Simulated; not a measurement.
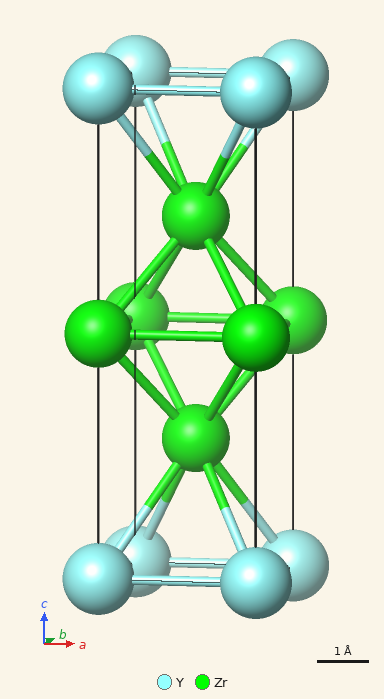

Crystal structure, ball-and-stick style, seen slightly off an axis. The wireframe shows the conventional unit cell. Cell: a = 3.21 Å, b = 3.21 Å, c = 9.80 Å, α = 90.00°, β = 90.00°, γ = 90.00°.

Its origin is a structure type filled with these elements by a generator (whether the compound takes this form wasn't checked). Earlier steps of the study, as a rule a relaxation of our own, may have changed the cell and positions, so they can lie some per cent off the listed ones. It went into a calculation with the program.

Question: Characterise what is shown.

Answer: Formula: YZr$_{3}$. Space group P4/mmm (No. 123), lattice primitive tetragonal. There are 4 atoms in the cell: 1 Y, 3 Zr. The Y atoms are each bonded to eight Zr and four Y (about 3.5 Å to Zr, 3.2 Å to Y). Zr takes two kinds of site: 2h with eight Zr and four Y in a distorted cuboctahedral arrangement (about 3.2 Å to Zr, 3.5 Å to Y); 1b with twelve Zr in a cuboctahedral arrangement at about 3.2 Å. The bonds build a three-dimensional framework.

Method used: unnamed code, DFT LDA, scalar-relativistic, plane waves, PAW. It ran with E_cut = 420 eV, k-grid 14×14×6, Gaussian smearing of 0.1 eV, no spin polarisation.

Question: What is the band gap, if any?

Answer: A metal: bands cross the Fermi level.

Question: What net charge does each kind of atom have (Bader)?

Answer: Y +0.54 e; Zr -0.31 to +0.09 e.

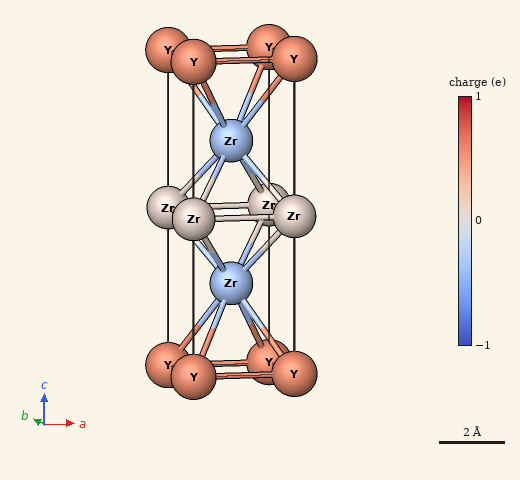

The atoms coloured by those charges. The run's cell of 4 atoms is drawn.

Question: Is the structure relaxed at this level of theory?

Answer: No. The largest force is 0.12 eV/Å, on Zr. The pressure is -5.8 GPa, so the cell would contract.

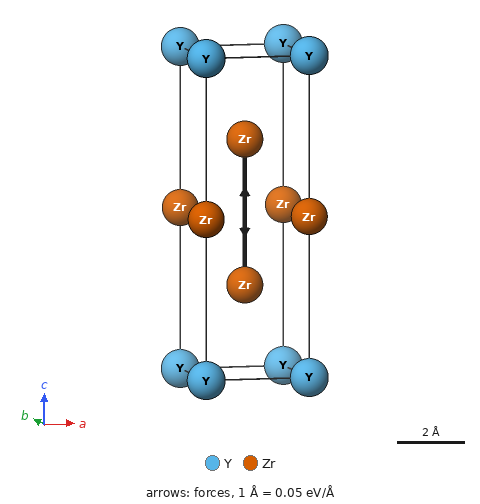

The forces as arrows. The run's cell of 4 atoms is drawn.
